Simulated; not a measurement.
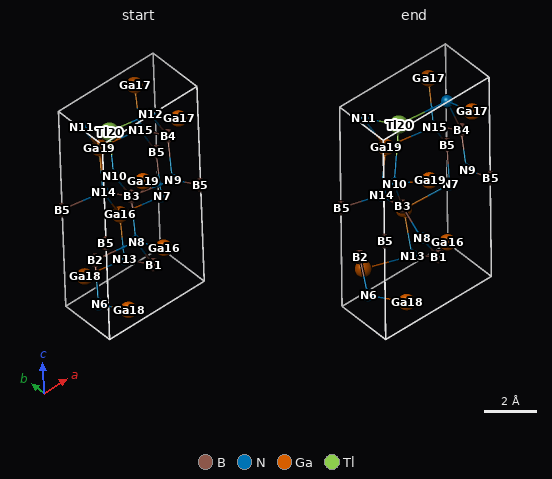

The structure of solid TlGa4B5N10 (a generated structure, set up in P1) (coarse preliminary run) before (left) and after (right) a relaxation, at one scale.

A ball-and-stick model of the cell of the calculation (origin shifted), seen slightly off an axis.

Case: elements placed on the zinc blende lattice at random.

Level of theory: DFT PBE, scalar-relativistic, plane waves, PAW. Settings: plane-wave cutoff 420 eV; k-point mesh 3 × 3 × 2; occupations gaussian; smearing width 0.1 eV; mesh shifted by (0, 0, 0.5); no spin polarisation; cell and atoms relaxed; force threshold 0.04 eV/Å; at most 50 steps.

**Describe what moved and what it gained.**

After 11 accepted moves (13 points after the start) the energy has fallen by 18.952 eV per cell of the calculation. The largest force component goes from 15 to 0.011 eV/Å. The pressure goes from 52.95 to −0.01 GPa. At 2 points the geometry stayed and the basis and grid were re-selected for the new cell (energy shift of 0.166 eV per cell of the calculation at most each time). The largest move relative to the cell is that of B3, 0.75 Å along [−2 1 −1]. By element the largest moves are B 0.75 Å, N 0.55 Å, Ga 0.26 Å, Tl 0.23 Å. Cell: a 4.987 → 5.440 Å (+9.1 %), b 4.987 → 4.967 Å (−0.4 %), c 7.617 → 7.780 Å (+2.1 %), α 83.7° → 83.9°, β 70.9° → 69.6°, γ 70.5° → 72.2°. Volume +11.1 %. Among the contacts that change: B3–N9 1.753 → 2.877 Å, B2–N8 1.777 → 2.691 Å, N10–Tl20 1.751 → 2.298 Å, N6–Tl20 1.796 → 2.280 Å. Bonds break, among them: B2–N8 (1.78 → 2.69 Å), B3–N9 (1.75 → 2.88 Å). Bond angles that change, for instance: B1–N12–B4 107.0° → 131.9°, Ga16–N14–Ga19 109.7° → 86.0°, Ga19–N10–Tl20 109.6° → 86.4°. The space group stays P1 (No. 1).

Time and hardware: the PBE cell relaxation behind this (20 atoms in its input) needed 40 s on 4 threads of Intel Xeon 6975P-C (Granite Rapids), with a peak memory of 0.76 GiB. Command: `dft run input.yaml --threads 4 --pin off --max-ram 9216MiB --backend cpu --events-out ev --progress --plain --runs-dir out`. The host was shared, so the time is rough. The program was a development build.
